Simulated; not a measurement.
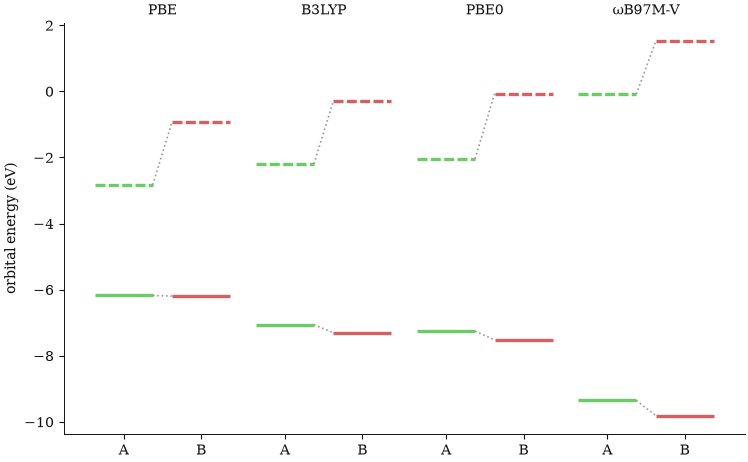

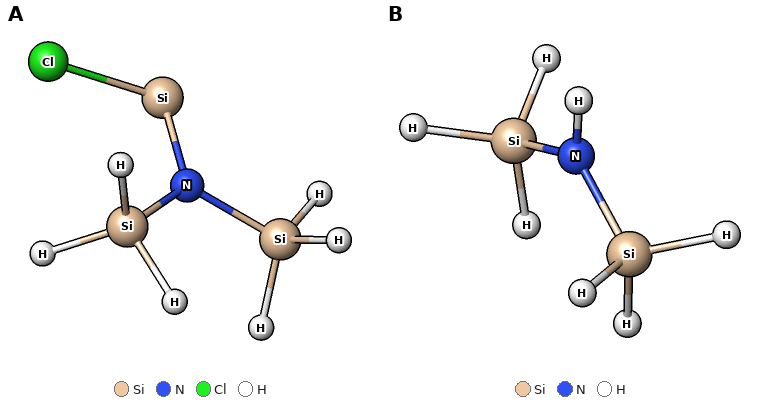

One change: A, Si₃NH₆Cl (SMILES [SiH3]N([SiH3])[Si]Cl), becomes B, Si₂NH₇ (SMILES [SiH3]N[SiH3]). SiCl (bound through Si) on N is replaced by H. HOMO (solid) and LUMO (dashed) computed in def2-TZVPP at PBE0-D4/def2-TZVP geometries, both minima by their frequencies, gas phase. Empty levels above zero depend strongly on the basis.

What does the change do to HOMO and LUMO?

Answer. PBE: the HOMO falls by 0.02 eV, the LUMO rises by 1.91 eV, and the separation goes from 3.35 to 5.28 eV. B3LYP: the HOMO falls by 0.24 eV, the LUMO rises by 1.90 eV, and the separation goes from 4.87 to 7.01 eV. PBE0: the HOMO falls by 0.27 eV, the LUMO rises by 1.96 eV, and the separation goes from 5.22 to 7.44 eV. ωB97M-V: the HOMO falls by 0.45 eV, the LUMO rises by 1.60 eV, and the separation goes from 9.27 to 11.32 eV.

Do the functionals agree on the effect?

Answer. They agree on the direction for both levels; the HOMO shift lies between −0.45 and −0.02 eV and the LUMO shift between 1.60 and 1.96 eV, while the separations themselves differ by up to 6.0 eV between functionals.

Note: one conformer of each flexible molecule.
